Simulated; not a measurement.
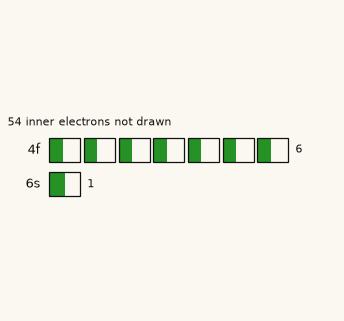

*The outer shells as the input fills them: a box for each of the 2l + 1 orbitals, shaded by the share of the shell that is filled, with the electron count at the right.*

## Run report: Sm⁺, atomic calculation

- system: Sm⁺ (Z = 62, 61 electrons) in the configuration [Xe] 4f6 6s1 (open shells shared over both j by 2j + 1). The speed of light is set to 13703.6 atomic units.
- method: Dirac Kohn-Sham, LDA (Slater exchange, Perdew-Wang correlation), spin-unpolarised, spherical densities, point nucleus (the in-house radial solver)

### Output
```
1s1/2   1   2.0000       -1617.41375248
2s1/2   1   2.0000        -255.72201056
2p1/2   1   2.0000        -242.95285704
2p3/2   1   4.0000        -242.95091688
3s1/2   1   2.0000         -55.95182911
3p1/2   1   2.0000         -50.30494117
3p3/2   1   4.0000         -50.30455240
3d3/2   1   4.0000         -39.74901287
3d5/2   1   6.0000         -39.74891599
4s1/2   1   2.0000         -11.06521953
4p1/2   1   2.0000          -8.89325589
4p3/2   1   4.0000          -8.89317094
4d3/2   1   4.0000          -5.03553392
4d5/2   1   6.0000          -5.03551641
4f5/2   1   2.5714          -0.43812318
4f7/2   1   3.4286          -0.43812095
5s1/2   1   2.0000          -1.62930735
5p1/2   1   2.0000          -1.05563246
5p3/2   1   4.0000          -1.05562128
6s1/2   1   1.0000          -0.30050034
Etot -10031.056602232948
Ekin 10026.71965691212
Encl -23787.080128393096
Eh 3949.3757910818304
Exc -220.07192183380243
err 7.758158036866988e-09
it 15
```

### Orbitals

| orbital | occupation | energy (eV) | ⟨r⟩ (bohr) | outer maximum (bohr) |
| --- | --- | --- | --- | --- |
| 1s | 2 | −44012.1 | 0.02449 | 0.0162 |
| 2s | 2 | −6958.6 | 0.1044 | 0.0891 |
| 2p1/2 | 2 | −6611.1 | 0.08861 | 0.0693 |
| 2p3/2 | 4 | −6611.0 | 0.08861 | 0.0693 |
| 3s | 2 | −1522.5 | 0.2709 | 0.249 |
| 3p1/2 | 2 | −1368.9 | 0.2606 | 0.236 |
| 3p3/2 | 4 | −1368.9 | 0.2606 | 0.236 |
| 3d3/2 | 4 | −1081.6 | 0.2319 | 0.189 |
| 3d5/2 | 6 | −1081.6 | 0.2319 | 0.189 |
| 4s | 2 | −301.100 | 0.6135 | 0.570 |
| 4p1/2 | 2 | −241.998 | 0.6293 | 0.577 |
| 4p3/2 | 4 | −241.996 | 0.6293 | 0.577 |
| 4d3/2 | 4 | −137.024 | 0.6710 | 0.588 |
| 4d5/2 | 6 | −137.023 | 0.6710 | 0.588 |
| 5s | 2 | −44.336 | 1.499 | 1.34 |
| 5p1/2 | 2 | −28.725 | 1.697 | 1.47 |
| 5p3/2 | 4 | −28.725 | 1.697 | 1.47 |
| 4f5/2 | 2.571 | −11.922 | 0.9419 | 0.599 |
| 4f7/2 | 3.429 | −11.922 | 0.9419 | 0.599 |
| 6s | 1 | −8.177 | 4.073 | 3.61 |

### Slater integrals of the outer shells (hartree)

```tsv
integral	value
F0(6s1/2,6s1/2)	0.2211
F0(6s1/2,4f7/2)	0.2878
G3(6s1/2,4f7/2)	0.0106
F0(6s1/2,4f5/2)	0.2878
G3(6s1/2,4f5/2)	0.0106
F0(6s1/2,5p3/2)	0.2746
G1(6s1/2,5p3/2)	0.0201
F0(4f7/2,4f7/2)	1.0000
```

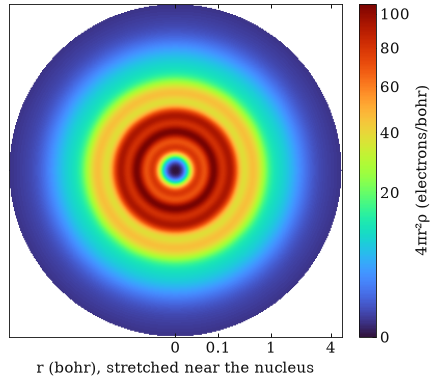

*The radial density 4πr²ρ as a disc about the nucleus, with the radius drawn as r to the power 0.35.*

There are 4 maxima, at r = 0.0181, 0.0751, 0.201 and 0.551 bohr, parted by minima at 0.0327, 0.136 and 0.400 bohr, inside which lie 2.0, 11.4 and 29.4 electrons. The configuration has 6 principal shells, so not every shell has a maximum of its own.

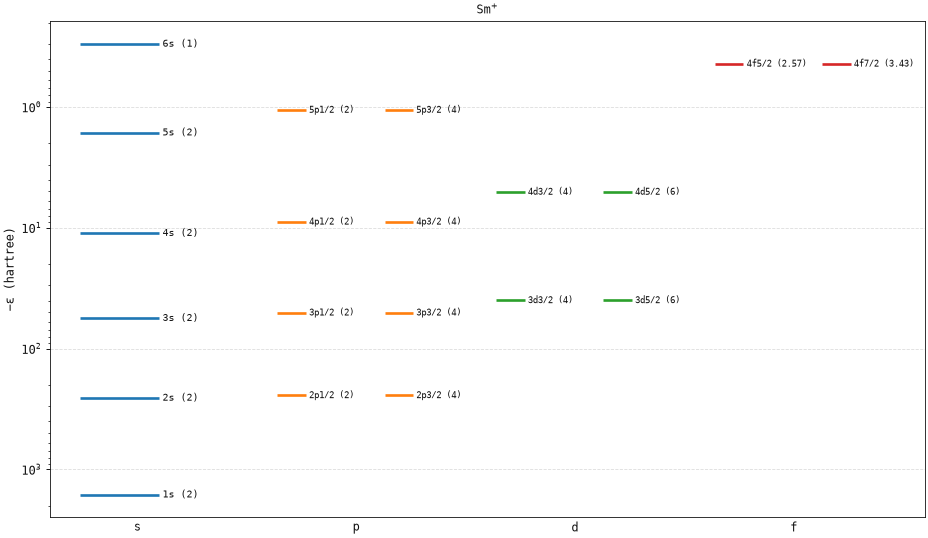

*All occupied levels, on a logarithmic scale of binding energy, are drawn by angular momentum (occupations in brackets, the lower j at the left of each column).*

The highest occupied level is 6s at −0.301 hartree. The highest 6 occupied levels, from the top down, are 6s (−0.301 hartree), 4f7/2 (−0.438 hartree), 4f5/2 (−0.438 hartree), 5p3/2 (−1.06 hartree), 5p1/2 (−1.06 hartree), 5s (−1.63 hartree). Spin-orbit splittings: 4f 2.22×10⁻⁶ hartree, 5p 1.12×10⁻⁵ hartree, 4d 1.75×10⁻⁵ hartree, 4p 8.49×10⁻⁵ hartree.

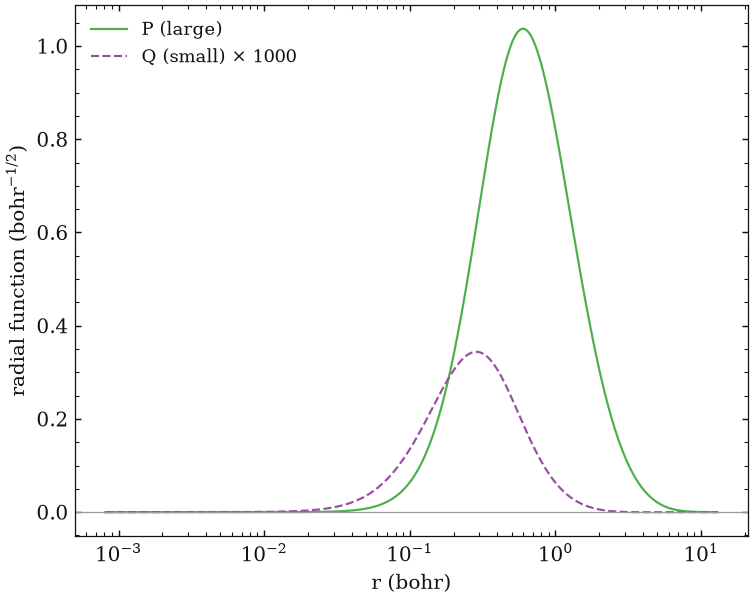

*The large and small radial components of the 4f5/2 spinor.*

The spinor has κ = 3: the large component has l = 3 and 0 radial nodes, the small one has l = 2. The small component carries 4.7×10⁻⁶ % of the norm; ⟨r⟩ = 0.942 bohr and the eigenvalue is −11.9 eV.

### The input
```
Z 62
configuration [Xe] 4f6 6s1
relativity Dirac
functional lda,pw
spin unpolarised
j_filling average
nucleus point
c 13703.59991
```

Energies in input and log are in hartree, lengths in bohr.

### Key numbers

- outcome: converged
- total energy: −10031.0566 hartree
- kinetic energy: 10026.7197 hartree
- electron–nucleus energy: −23787.0801 hartree
- Hartree energy: 3949.3758 hartree
- exchange–correlation energy: −220.071922 hartree
- radius at density 0.001 e/bohr³: 4.59 bohr
- SCF iterations: 15
- hardware: 1 CPU thread, shared host

### Notes

The speed of light is 100 times its true value, so the relativistic shifts and splittings are not those of the real element.

The run behind this needed 0.14 s on one thread (processor not recorded).
